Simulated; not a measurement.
# Run report: CH3ClF2Ge, molecular dynamics (part 1 of 6)

The run: molecular dynamics of CH3ClF2Ge. Method and program: RKS PBE0-D4/def2-SVP.

It belongs to a series of runs on one base structure; here: dynamics from the start.

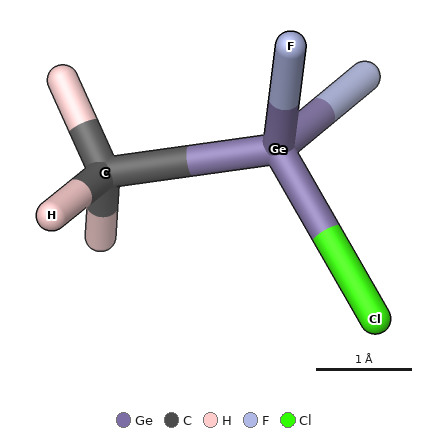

The input geometry (stick view, seen at a tilt). Sticks mark near contacts.

### Summary

```csv
quantity,value
outcome,finished
mean temperature over the second half,925 K
trajectory,"500 steps, 250 fs"
ensemble,nve
temperature in the input,2000.0 K
time step,0.5 fs
potential energy (last step),−75529.8483 eV
mean-field energy (last step),−75529.6993 eV
largest force (length of the vector) (last step),2.073 eV/Å
hardware,"4 threads of Arm Neoverse V1, 24 GiB of memory available, shared host"
wall time,14 min (CPU time 54 min)
peak memory,0.27 GiB
```

### Remarks

So short a trajectory is not equilibrated.

### Input file
```yaml
crystal:
  periodic: [false, false, false]
  atoms:
    - { symbol: Ge, position_ang: [-0.031195, -0.044455, 0.061987] }
    - { symbol: C, position_ang: [-0.001771, -0.005461, 1.975286] }
    - { symbol: H, position_ang: [-1.028737, -0.083347, 2.357267] }
    - { symbol: H, position_ang: [0.594004, -0.849487, 2.34848] }
    - { symbol: H, position_ang: [0.446749, 0.94064, 2.309069] }
    - { symbol: F, position_ang: [1.551667, 0.120393, -0.600058] }
    - { symbol: F, position_ang: [-0.906369, 1.292082, -0.585219] }
    - { symbol: Cl, position_ang: [-0.877049, -1.810965, -0.773413] }
basis:
  gaussian: { orbitals: def2-SVP }
hamiltonian:
  xc: pbe0
  dispersion: d4
md:
  timestep: 0.5
  n_steps: 500
  ensemble: nve
  temperature: 2000.0
  initial_velocities: maxwell_boltzmann
  seed: 487430
```

Launch command:
```bash
dft run input.yaml --threads 4 --pin off --max-ram 5120MiB --backend cpu --events-out ev --progress --plain --runs-dir out
```

### Log
```
Engine: dft, aarch64-unknown-linux-gnu
Functional definition: PBE0
  parameter a = 0.25
  parameter kappa = 0.804
  parameter beta = 0.06672455060314922
  exchange = (1 - a)*pbe_x(kappa = kappa, mu = beta*pi^2/3) + a*exact_x
  correlation = pbe_c(beta = beta)
1107 factors; integrals over basis functions are off by at most 5.3e-4 eV
mean field evaluation 1: about -75524.3284 eV, gradient 5.7e1 eV
mean field evaluation 2: about -75519.7211 eV, gradient 7.9e1 eV
mean field evaluation 4: about -75530.3895 eV, gradient 2.1e0 eV
mean field evaluation 8: about -75530.4162 eV, gradient 5.9e-2 eV
mean field evaluation 16: about -75530.4162 eV, gradient 3.4e-5 eV
mean field -75530.41623760 eV, -2775.6916003768 hartree, gradient 3.4e-5 eV, S^2 0.000000; 0 other end points of the search recorded, 0 dependent functions left out
the calculation of the forces begins
reference -75530.41626154 eV, -2775.6916012566 hartree; 38, 38 occupied and 69, 69 virtual orbitals, 1107 factors
md step     0: t =     0.00 fs  T =  2000.0 K  F+E_penalty+E_count = -75530.56745723 eV  E_kin = 1.551120 eV  conserved = -75529.01633724 eV  (27 SCF iters)
these checks for a lower state are left out or cut short: starts, cluster_reference, orbital_swaps, neighbouring_geometries, increment
1107 factors; integrals over basis functions are off by at most 5.3e-4 eV
mean field -75530.37941374 eV, -2775.6902471250 hartree, gradient 1.4e-5 eV, S^2 0.000000; 0 other end points of the search recorded, 0 dependent functions left out
the calculation of the forces begins
reference -75530.37943782 eV, -2775.6902480100 hartree; 38, 38 occupied and 69, 69 virtual orbitals, 1107 factors
md step     1: t =     0.50 fs  T =  1954.3 K  F+E_penalty+E_count = -75530.53057721 eV  E_kin = 1.515675 eV  conserved = -75529.01490212 eV  (29 SCF iters, 3 dispersion substeps)
[... from here on the SCF iterations and repeated set-up lines of each step are left out, up to the last step ...]
md step     2: t =     1.00 fs  T =  1834.9 K  F+E_penalty+E_count = -75530.43598138 eV  E_kin = 1.423053 eV  conserved = -75529.01292879 eV  (29 SCF iters, 3 dispersion substeps)
md step     3: t =     1.50 fs  T =  1678.3 K  F+E_penalty+E_count = -75530.31266805 eV  E_kin = 1.301646 eV  conserved = -75529.01102211 eV  (29 SCF iters, 3 dispersion substeps)
md step     4: t =     2.00 fs  T =  1521.8 K  F+E_penalty+E_count = -75530.18976731 eV  E_kin = 1.180222 eV  conserved = -75529.00954537 eV  (30 SCF iters, 3 dispersion substeps)
md step     5: t =     2.50 fs  T =  1394.7 K  F+E_penalty+E_count = -75530.09032366 eV  E_kin = 1.081643 eV  conserved = -75529.00868063 eV  (30 SCF iters, 3 dispersion substeps)
md step     6: t =     3.00 fs  T =  1314.7 K  F+E_penalty+E_count = -75530.02807877 eV  E_kin = 1.019641 eV  conserved = -75529.00843735 eV  (30 SCF iters, 3 dispersion substeps)
md step     7: t =     3.50 fs  T =  1287.3 K  F+E_penalty+E_count = -75530.00706406 eV  E_kin = 0.998370 eV  conserved = -75529.00869400 eV  (30 SCF iters, 3 dispersion substeps)
md step     8: t =     4.00 fs  T =  1307.4 K  F+E_penalty+E_count = -75530.02330133 eV  E_kin = 1.013999 eV  conserved = -75529.00930244 eV  (30 SCF iters, 3 dispersion substeps)
md step     9: t =     4.50 fs  T =  1362.7 K  F+E_penalty+E_count = -75530.06704760 eV  E_kin = 1.056862 eV  conserved = -75529.01018536 eV  (30 SCF iters, 3 dispersion substeps)
md step    10: t =     5.00 fs  T =  1434.9 K  F+E_penalty+E_count = -75530.12416417 eV  E_kin = 1.112814 eV  conserved = -75529.01134988 eV  (30 SCF iters, 3 dispersion substeps)
md step    11: t =     5.50 fs  T =  1500.4 K  F+E_penalty+E_count = -75530.17646770 eV  E_kin = 1.163679 eV  conserved = -75529.01278916 eV  (30 SCF iters, 3 dispersion substeps)
md step    12: t =     6.00 fs  T =  1532.1 K  F+E_penalty+E_count = -75530.20254114 eV  E_kin = 1.188247 eV  conserved = -75529.01429438 eV  (30 SCF iters, 3 dispersion substeps)
md step    13: t =     6.50 fs  T =  1504.0 K  F+E_penalty+E_count = -75530.18172810 eV  E_kin = 1.166479 eV  conserved = -75529.01524874 eV  (30 SCF iters, 3 dispersion substeps)
md step    14: t =     7.00 fs  T =  1404.5 K  F+E_penalty+E_count = -75530.10395081 eV  E_kin = 1.089291 eV  conserved = -75529.01465958 eV  (30 SCF iters, 3 dispersion substeps)
md step    15: t =     7.50 fs  T =  1253.3 K  F+E_penalty+E_count = -75529.98391773 eV  E_kin = 0.972038 eV  conserved = -75529.01187975 eV  (30 SCF iters, 3 dispersion substeps)
md step    16: t =     8.00 fs  T =  1109.4 K  F+E_penalty+E_count = -75529.86835938 eV  E_kin = 0.860415 eV  conserved = -75529.00794480 eV  (31 SCF iters, 3 dispersion substeps)
md step    17: t =     8.50 fs  T =  1047.6 K  F+E_penalty+E_count = -75529.81820603 eV  E_kin = 0.812462 eV  conserved = -75529.00574418 eV  (31 SCF iters, 3 dispersion substeps)
md step    18: t =     9.00 fs  T =  1107.6 K  F+E_penalty+E_count = -75529.86635817 eV  E_kin = 0.859042 eV  conserved = -75529.00731606 eV  (28 SCF iters, 3 dispersion substeps)
md step    19: t =     9.50 fs  T =  1260.8 K  F+E_penalty+E_count = -75529.98919209 eV  E_kin = 0.977846 eV  conserved = -75529.01134649 eV  (30 SCF iters, 3 dispersion substeps)
md step    20: t =    10.00 fs  T =  1431.2 K  F+E_penalty+E_count = -75530.12482866 eV  E_kin = 1.109986 eV  conserved = -75529.01484236 eV  (30 SCF iters, 3 dispersion substeps)
md step    21: t =    10.50 fs  T =  1547.5 K  F+E_penalty+E_count = -75530.21632295 eV  E_kin = 1.200145 eV  conserved = -75529.01617766 eV  (30 SCF iters, 3 dispersion substeps)
md step    22: t =    11.00 fs  T =  1575.9 K  F+E_penalty+E_count = -75530.23774850 eV  E_kin = 1.222181 eV  conserved = -75529.01556715 eV  (29 SCF iters, 3 dispersion substeps)
md step    23: t =    11.50 fs  T =  1521.0 K  F+E_penalty+E_count = -75530.19355241 eV  E_kin = 1.179634 eV  conserved = -75529.01391850 eV  (30 SCF iters, 3 dispersion substeps)
md step    24: t =    12.00 fs  T =  1410.4 K  F+E_penalty+E_count = -75530.10590344 eV  E_kin = 1.093870 eV  conserved = -75529.01203315 eV  (30 SCF iters, 3 dispersion substeps)
md step    25: t =    12.50 fs  T =  1278.9 K  F+E_penalty+E_count = -75530.00228458 eV  E_kin = 0.991857 eV  conserved = -75529.01042785 eV  (30 SCF iters, 3 dispersion substeps)
md step    26: t =    13.00 fs  T =  1157.4 K  F+E_penalty+E_count = -75529.90698464 eV  E_kin = 0.897618 eV  conserved = -75529.00936616 eV  (30 SCF iters, 3 dispersion substeps)
md step    27: t =    13.50 fs  T =  1067.2 K  F+E_penalty+E_count = -75529.83653244 eV  E_kin = 0.827643 eV  conserved = -75529.00888895 eV  (31 SCF iters, 3 dispersion substeps)
md step    28: t =    14.00 fs  T =  1018.3 K  F+E_penalty+E_count = -75529.79865578 eV  E_kin = 0.789777 eV  conserved = -75529.00887875 eV  (31 SCF iters, 3 dispersion substeps)
md step    29: t =    14.50 fs  T =  1011.6 K  F+E_penalty+E_count = -75529.79376399 eV  E_kin = 0.784584 eV  conserved = -75529.00917958 eV  (31 SCF iters, 3 dispersion substeps)
md step    30: t =    15.00 fs  T =  1041.1 K  F+E_penalty+E_count = -75529.81716646 eV  E_kin = 0.807458 eV  conserved = -75529.00970889 eV  (30 SCF iters, 3 dispersion substeps)
md step    31: t =    15.50 fs  T =  1095.9 K  F+E_penalty+E_count = -75529.86038935 eV  E_kin = 0.849906 eV  conserved = -75529.01048382 eV  (30 SCF iters, 3 dispersion substeps)
md step    32: t =    16.00 fs  T =  1159.9 K  F+E_penalty+E_count = -75529.91116745 eV  E_kin = 0.899607 eV  conserved = -75529.01156005 eV  (29 SCF iters, 3 dispersion substeps)
md step    33: t =    16.50 fs  T =  1212.2 K  F+E_penalty+E_count = -75529.95306899 eV  E_kin = 0.940162 eV  conserved = -75529.01290656 eV  (30 SCF iters, 3 dispersion substeps)
md step    34: t =    17.00 fs  T =  1228.1 K  F+E_penalty+E_count = -75529.96669519 eV  E_kin = 0.952493 eV  conserved = -75529.01420245 eV  (30 SCF iters, 3 dispersion substeps)
md step    35: t =    17.50 fs  T =  1186.6 K  F+E_penalty+E_count = -75529.93505499 eV  E_kin = 0.920303 eV  conserved = -75529.01475238 eV  (30 SCF iters, 3 dispersion substeps)
md step    36: t =    18.00 fs  T =  1084.0 K  F+E_penalty+E_count = -75529.85435874 eV  E_kin = 0.840723 eV  conserved = -75529.01363562 eV  (30 SCF iters, 3 dispersion substeps)
md step    37: t =    18.50 fs  T =   948.9 K  F+E_penalty+E_count = -75529.74653907 eV  E_kin = 0.735908 eV  conserved = -75529.01063147 eV  (27 SCF iters, 3 dispersion substeps)
md step    38: t =    19.00 fs  T =   841.9 K  F+E_penalty+E_count = -75529.66020315 eV  E_kin = 0.652920 eV  conserved = -75529.00728303 eV  (31 SCF iters, 3 dispersion substeps)
md step    39: t =    19.50 fs  T =   825.2 K  F+E_penalty+E_count = -75529.64627444 eV  E_kin = 0.639971 eV  conserved = -75529.00630308 eV  (31 SCF iters, 3 dispersion substeps)
md step    40: t =    20.00 fs  T =   916.0 K  F+E_penalty+E_count = -75529.71919175 eV  E_kin = 0.710449 eV  conserved = -75529.00874284 eV  (31 SCF iters, 3 dispersion substeps)
md step    41: t =    20.50 fs  T =  1069.9 K  F+E_penalty+E_count = -75529.84244335 eV  E_kin = 0.829784 eV  conserved = -75529.01265907 eV  (30 SCF iters, 3 dispersion substeps)
md step    42: t =    21.00 fs  T =  1212.7 K  F+E_penalty+E_count = -75529.95590488 eV  E_kin = 0.940515 eV  conserved = -75529.01539029 eV  (30 SCF iters, 3 dispersion substeps)
md step    43: t =    21.50 fs  T =  1288.0 K  F+E_penalty+E_count = -75530.01483467 eV  E_kin = 0.998955 eV  conserved = -75529.01588017 eV  (30 SCF iters, 3 dispersion substeps)
md step    44: t =    22.00 fs  T =  1280.2 K  F+E_penalty+E_count = -75530.00747563 eV  E_kin = 0.992845 eV  conserved = -75529.01463073 eV  (30 SCF iters, 3 dispersion substeps)
md step    45: t =    22.50 fs  T =  1207.7 K  F+E_penalty+E_count = -75529.94935514 eV  E_kin = 0.936674 eV  conserved = -75529.01268109 eV  (30 SCF iters, 3 dispersion substeps)
md step    46: t =    23.00 fs  T =  1105.3 K  F+E_penalty+E_count = -75529.86813602 eV  E_kin = 0.857196 eV  conserved = -75529.01093961 eV  (30 SCF iters, 3 dispersion substeps)
md step    47: t =    23.50 fs  T =  1005.4 K  F+E_penalty+E_count = -75529.78962490 eV  E_kin = 0.779730 eV  conserved = -75529.00989447 eV  (30 SCF iters, 3 dispersion substeps)
md step    48: t =    24.00 fs  T =   928.8 K  F+E_penalty+E_count = -75529.72987155 eV  E_kin = 0.720312 eV  conserved = -75529.00955942 eV  (30 SCF iters, 3 dispersion substeps)
md step    49: t =    24.50 fs  T =   882.9 K  F+E_penalty+E_count = -75529.69439731 eV  E_kin = 0.684753 eV  conserved = -75529.00964425 eV  (31 SCF iters, 3 dispersion substeps)
md step    50: t =    25.00 fs  T =   866.8 K  F+E_penalty+E_count = -75529.68210701 eV  E_kin = 0.672255 eV  conserved = -75529.00985174 eV  (30 SCF iters, 3 dispersion substeps)
md step    51: t =    25.50 fs  T =   876.2 K  F+E_penalty+E_count = -75529.68960357 eV  E_kin = 0.679529 eV  conserved = -75529.01007480 eV  (30 SCF iters, 3 dispersion substeps)
md step    52: t =    26.00 fs  T =   905.8 K  F+E_penalty+E_count = -75529.71292824 eV  E_kin = 0.702530 eV  conserved = -75529.01039786 eV  (30 SCF iters, 3 dispersion substeps)
md step    53: t =    26.50 fs  T =   948.4 K  F+E_penalty+E_count = -75529.74652357 eV  E_kin = 0.735538 eV  conserved = -75529.01098561 eV  (30 SCF iters, 3 dispersion substeps)
md step    54: t =    27.00 fs  T =   991.7 K  F+E_penalty+E_count = -75529.78105225 eV  E_kin = 0.769109 eV  conserved = -75529.01194357 eV  (30 SCF iters, 3 dispersion substeps)
md step    55: t =    27.50 fs  T =  1017.4 K  F+E_penalty+E_count = -75529.80222995 eV  E_kin = 0.789057 eV  conserved = -75529.01317334 eV  (28 SCF iters, 3 dispersion substeps)
md step    56: t =    28.00 fs  T =  1004.0 K  F+E_penalty+E_count = -75529.79287776 eV  E_kin = 0.778649 eV  conserved = -75529.01422840 eV  (30 SCF iters, 3 dispersion substeps)
md step    57: t =    28.50 fs  T =   935.9 K  F+E_penalty+E_count = -75529.74012604 eV  E_kin = 0.725826 eV  conserved = -75529.01429984 eV  (30 SCF iters, 3 dispersion substeps)
md step    58: t =    29.00 fs  T =   818.3 K  F+E_penalty+E_count = -75529.64732010 eV  E_kin = 0.634664 eV  conserved = -75529.01265645 eV  (30 SCF iters, 3 dispersion substeps)
md step    59: t =    29.50 fs  T =   688.2 K  F+E_penalty+E_count = -75529.54338690 eV  E_kin = 0.533723 eV  conserved = -75529.00966354 eV  (31 SCF iters, 3 dispersion substeps)
md step    60: t =    30.00 fs  T =   603.4 K  F+E_penalty+E_count = -75529.47533361 eV  E_kin = 0.467988 eV  conserved = -75529.00734529 eV  (31 SCF iters, 3 dispersion substeps)
md step    61: t =    30.50 fs  T =   606.3 K  F+E_penalty+E_count = -75529.47806541 eV  E_kin = 0.470243 eV  conserved = -75529.00782262 eV  (30 SCF iters, 3 dispersion substeps)
md step    62: t =    31.00 fs  T =   688.3 K  F+E_penalty+E_count = -75529.54461463 eV  E_kin = 0.533788 eV  conserved = -75529.01082673 eV  (30 SCF iters, 3 dispersion substeps)
md step    63: t =    31.50 fs  T =   794.5 K  F+E_penalty+E_count = -75529.63008608 eV  E_kin = 0.616145 eV  conserved = -75529.01394120 eV  (30 SCF iters, 3 dispersion substeps)
md step    64: t =    32.00 fs  T =   865.0 K  F+E_penalty+E_count = -75529.68608052 eV  E_kin = 0.670896 eV  conserved = -75529.01518495 eV  (30 SCF iters, 3 dispersion substeps)
md step    65: t =    32.50 fs  T =   871.8 K  F+E_penalty+E_count = -75529.69052715 eV  E_kin = 0.676165 eV  conserved = -75529.01436184 eV  (29 SCF iters, 3 dispersion substeps)
md step    66: t =    33.00 fs  T =   824.9 K  F+E_penalty+E_count = -75529.65229102 eV  E_kin = 0.639777 eV  conserved = -75529.01251377 eV  (30 SCF iters, 3 dispersion substeps)
md step    67: t =    33.50 fs  T =   755.3 K  F+E_penalty+E_count = -75529.59667712 eV  E_kin = 0.585788 eV  conserved = -75529.01088934 eV  (30 SCF iters, 3 dispersion substeps)
md step    68: t =    34.00 fs  T =   692.1 K  F+E_penalty+E_count = -75529.54696543 eV  E_kin = 0.536795 eV  conserved = -75529.01016999 eV  (30 SCF iters, 3 dispersion substeps)
md step    69: t =    34.50 fs  T =   649.4 K  F+E_penalty+E_count = -75529.51385597 eV  E_kin = 0.503622 eV  conserved = -75529.01023419 eV  (31 SCF iters, 3 dispersion substeps)
md step    70: t =    35.00 fs  T =   626.7 K  F+E_penalty+E_count = -75529.49655745 eV  E_kin = 0.486026 eV  conserved = -75529.01053193 eV  (31 SCF iters, 3 dispersion substeps)
md step    71: t =    35.50 fs  T =   618.6 K  F+E_penalty+E_count = -75529.49041179 eV  E_kin = 0.479767 eV  conserved = -75529.01064522 eV  (31 SCF iters, 3 dispersion substeps)
md step    72: t =    36.00 fs  T =   622.2 K  F+E_penalty+E_count = -75529.49307416 eV  E_kin = 0.482544 eV  conserved = -75529.01053015 eV  (31 SCF iters, 3 dispersion substeps)
md step    73: t =    36.50 fs  T =   638.3 K  F+E_penalty+E_count = -75529.50545523 eV  E_kin = 0.495052 eV  conserved = -75529.01040341 eV  (30 SCF iters, 3 dispersion substeps)
md step    74: t =    37.00 fs  T =   668.2 K  F+E_penalty+E_count = -75529.52873683 eV  E_kin = 0.518205 eV  conserved = -75529.01053225 eV  (28 SCF iters, 3 dispersion substeps)
md step    75: t =    37.50 fs  T =   708.4 K  F+E_penalty+E_count = -75529.56050106 eV  E_kin = 0.549412 eV  conserved = -75529.01108909 eV  (30 SCF iters, 3 dispersion substeps)
md step    76: t =    38.00 fs  T =   748.2 K  F+E_penalty+E_count = -75529.59230691 eV  E_kin = 0.580245 eV  conserved = -75529.01206195 eV  (30 SCF iters, 3 dispersion substeps)
md step    77: t =    38.50 fs  T =   769.8 K  F+E_penalty+E_count = -75529.61020779 eV  E_kin = 0.597040 eV  conserved = -75529.01316795 eV  (30 SCF iters, 3 dispersion substeps)
md step    78: t =    39.00 fs  T =   755.1 K  F+E_penalty+E_count = -75529.59945197 eV  E_kin = 0.585650 eV  conserved = -75529.01380245 eV  (30 SCF iters, 3 dispersion substeps)
md step    79: t =    39.50 fs  T =   696.9 K  F+E_penalty+E_count = -75529.55373821 eV  E_kin = 0.540519 eV  conserved = -75529.01321911 eV  (30 SCF iters, 3 dispersion substeps)
md step    80: t =    40.00 fs  T =   611.8 K  F+E_penalty+E_count = -75529.48565864 eV  E_kin = 0.474476 eV  conserved = -75529.01118288 eV  (31 SCF iters, 3 dispersion substeps)
md step    81: t =    40.50 fs  T =   541.3 K  F+E_penalty+E_count = -75529.42854481 eV  E_kin = 0.419783 eV  conserved = -75529.00876139 eV  (31 SCF iters, 3 dispersion substeps)
md step    82: t =    41.00 fs  T =   530.6 K  F+E_penalty+E_count = -75529.41947661 eV  E_kin = 0.411510 eV  conserved = -75529.00796695 eV  (31 SCF iters, 3 dispersion substeps)
md step    83: t =    41.50 fs  T =   593.7 K  F+E_penalty+E_count = -75529.47024049 eV  E_kin = 0.460471 eV  conserved = -75529.00976987 eV  (31 SCF iters, 3 dispersion substeps)
md step    84: t =    42.00 fs  T =   697.7 K  F+E_penalty+E_count = -75529.55393896 eV  E_kin = 0.541081 eV  conserved = -75529.01285788 eV  (30 SCF iters, 3 dispersion substeps)
md step    85: t =    42.50 fs  T =   784.9 K  F+E_penalty+E_count = -75529.62376190 eV  E_kin = 0.608754 eV  conserved = -75529.01500770 eV  (30 SCF iters, 3 dispersion substeps)
md step    86: t =    43.00 fs  T =   812.8 K  F+E_penalty+E_count = -75529.64547167 eV  E_kin = 0.630408 eV  conserved = -75529.01506362 eV  (30 SCF iters, 3 dispersion substeps)
md step    87: t =    43.50 fs  T =   776.3 K  F+E_penalty+E_count = -75529.61551676 eV  E_kin = 0.602104 eV  conserved = -75529.01341271 eV  (30 SCF iters, 3 dispersion substeps)
md step    88: t =    44.00 fs  T =   702.7 K  F+E_penalty+E_count = -75529.55632863 eV  E_kin = 0.544994 eV  conserved = -75529.01133496 eV  (30 SCF iters, 3 dispersion substeps)
md step    89: t =    44.50 fs  T =   628.8 K  F+E_penalty+E_count = -75529.49770346 eV  E_kin = 0.487661 eV  conserved = -75529.01004289 eV  (30 SCF iters, 3 dispersion substeps)
md step    90: t =    45.00 fs  T =   578.7 K  F+E_penalty+E_count = -75529.45873237 eV  E_kin = 0.448827 eV  conserved = -75529.00990499 eV  (31 SCF iters, 3 dispersion substeps)
md step    91: t =    45.50 fs  T =   556.2 K  F+E_penalty+E_count = -75529.44175811 eV  E_kin = 0.431343 eV  conserved = -75529.01041509 eV  (31 SCF iters, 3 dispersion substeps)
md step    92: t =    46.00 fs  T =   552.1 K  F+E_penalty+E_count = -75529.43906403 eV  E_kin = 0.428197 eV  conserved = -75529.01086694 eV  (30 SCF iters, 3 dispersion substeps)
md step    93: t =    46.50 fs  T =   557.1 K  F+E_penalty+E_count = -75529.44303473 eV  E_kin = 0.432086 eV  conserved = -75529.01094858 eV  (28 SCF iters, 3 dispersion substeps)
md step    94: t =    47.00 fs  T =   567.8 K  F+E_penalty+E_count = -75529.45113389 eV  E_kin = 0.440341 eV  conserved = -75529.01079239 eV  (30 SCF iters, 3 dispersion substeps)
md step    95: t =    47.50 fs  T =   585.0 K  F+E_penalty+E_count = -75529.46443197 eV  E_kin = 0.453720 eV  conserved = -75529.01071165 eV  (30 SCF iters, 3 dispersion substeps)
md step    96: t =    48.00 fs  T =   608.9 K  F+E_penalty+E_count = -75529.48322519 eV  E_kin = 0.472264 eV  conserved = -75529.01096073 eV  (30 SCF iters, 3 dispersion substeps)
md step    97: t =    48.50 fs  T =   634.1 K  F+E_penalty+E_count = -75529.50337500 eV  E_kin = 0.491766 eV  conserved = -75529.01160878 eV  (30 SCF iters, 3 dispersion substeps)
md step    98: t =    49.00 fs  T =   648.6 K  F+E_penalty+E_count = -75529.51547584 eV  E_kin = 0.503010 eV  conserved = -75529.01246607 eV  (30 SCF iters, 3 dispersion substeps)
md step    99: t =    49.50 fs  T =   638.2 K  F+E_penalty+E_count = -75529.50801655 eV  E_kin = 0.494970 eV  conserved = -75529.01304654 eV  (30 SCF iters, 3 dispersion substeps)
md step   100: t =    50.00 fs  T =   595.8 K  F+E_penalty+E_count = -75529.47481133 eV  E_kin = 0.462103 eV  conserved = -75529.01270820 eV  (31 SCF iters, 3 dispersion substeps)
md step   101: t =    50.50 fs  T =   532.4 K  F+E_penalty+E_count = -75529.42407878 eV  E_kin = 0.412912 eV  conserved = -75529.01116668 eV  (31 SCF iters, 3 dispersion substeps)
md step   102: t =    51.00 fs  T =   479.9 K  F+E_penalty+E_count = -75529.38138514 eV  E_kin = 0.372215 eV  conserved = -75529.00917039 eV  (31 SCF iters, 3 dispersion substeps)
md step   103: t =    51.50 fs  T =   475.9 K  F+E_penalty+E_count = -75529.37746895 eV  E_kin = 0.369103 eV  conserved = -75529.00836600 eV  (30 SCF iters, 3 dispersion substeps)
```
